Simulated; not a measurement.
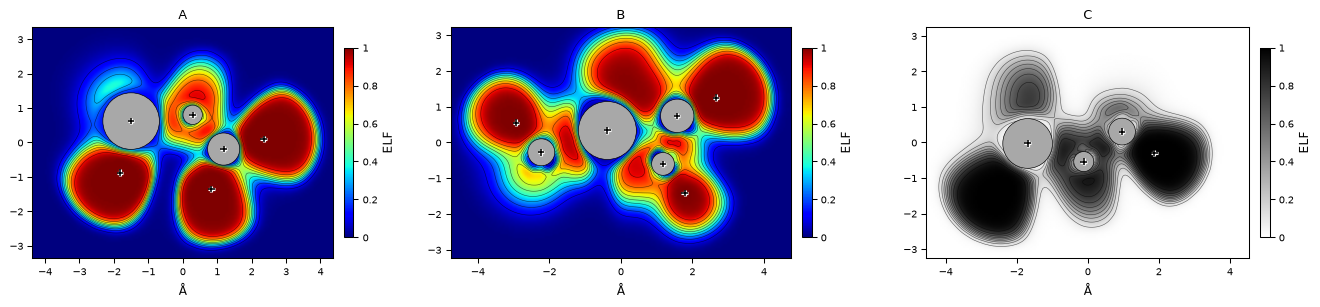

The ELF of 3 systems, each on a plane through atoms (crosses mark nuclei in the plane; grey discs cover the cores).

These are results of RKS PBE0-D4/def2-TZVPP, not measurements.

System 1: BGeH₅O (SMILES B[O][GeH3]), the plane of atoms H4, B1 and H5. Geometry: PBE0-D4/def2-TZVP.

```yaml
atoms:
  - { symbol: B, position_ang: [-0.6918, 0.9524, -1.0378] }
  - { symbol: O, position_ang: [0.3819, 0.7126, -0.2716] }
  - { symbol: Ge, position_ang: [0.6255, -0.7079, 0.8027] }
  - { symbol: H, position_ang: [-1.6232, 0.1838, -1.0571] }
  - { symbol: H, position_ang: [-0.6953, 1.9536, -1.7014] }
  - { symbol: H, position_ang: [0.8193, -0.1403, 2.2132] }
  - { symbol: H, position_ang: [1.8921, -1.4067, 0.2962] }
  - { symbol: H, position_ang: [-0.6163, -1.6046, 0.7000] }
```

System 2: CH₅AlBN (SMILES [CH3][Al]1[BH][NH]1), the plane of atoms C1, Al2 and N4. Geometry: PBE0-D4/def2-TZVP.

```xyz
9

C    -0.5507    1.3435   -1.1814
Al    0.0534   -0.3111   -0.3518
B     0.6685   -1.8964    0.6920
N     0.4018   -0.7073    1.3850
H    -0.6943    1.2421   -2.2586
H    -1.4979    1.6663   -0.7393
H     0.1792    2.1402   -1.0091
H     1.0405   -2.9685    1.0628
H     0.4881   -0.5551    2.3834
```

System 3: CH₅FOSi (SMILES FCO[SiH3]), the plane of atoms O3, C2 and H5. Geometry: PBE0-D4/def2-TZVP.

```xyz
9

F    -1.4059    0.9158    1.0228
C    -0.5646    1.2238   -0.0247
O    -0.2571    0.0981   -0.7414
Si    0.5801   -1.1947   -0.1233
H    -1.0926    1.9216   -0.6785
H     0.3285    1.6853    0.4157
H     1.6810   -0.6906    0.7422
H     1.1198   -1.9178   -1.2963
H    -0.3006   -2.0878    0.6666
```

> Match each panel to its system.

Panel A is system 1, BGeH₅O: the plane holds B, O, Ge and H. B–O (1.34 Å): the ELF peaks at about 0.90 between the atoms, as expected for a polar covalent bond. Panel B is system 2, CH₅AlBN: the plane holds C, Al, B, N and H. B–N (1.40 Å): the ELF peaks at about 0.90 between the atoms: a short, strongly polar bond. Panel C is system 3, CH₅FOSi: the plane holds C, O, Si and H. C–O (1.37 Å): the ELF peaks at about 0.90 between the atoms: a shared but strongly polarised pair.

Run times: 3 timed runs behind this (PBE0-D4/def2-TZVPP single point; inputs of 8 to 9 atoms) took 3.1 to 3.5 s of wall time each, on 2 threads of Arm Neoverse V1 or Arm Neoverse V2. Launch command: `dft run in.yaml --threads 2 --pin off --events-out ev --progress --plain --max-ram 4352MiB`. The hosts were shared, and the program was a development build.
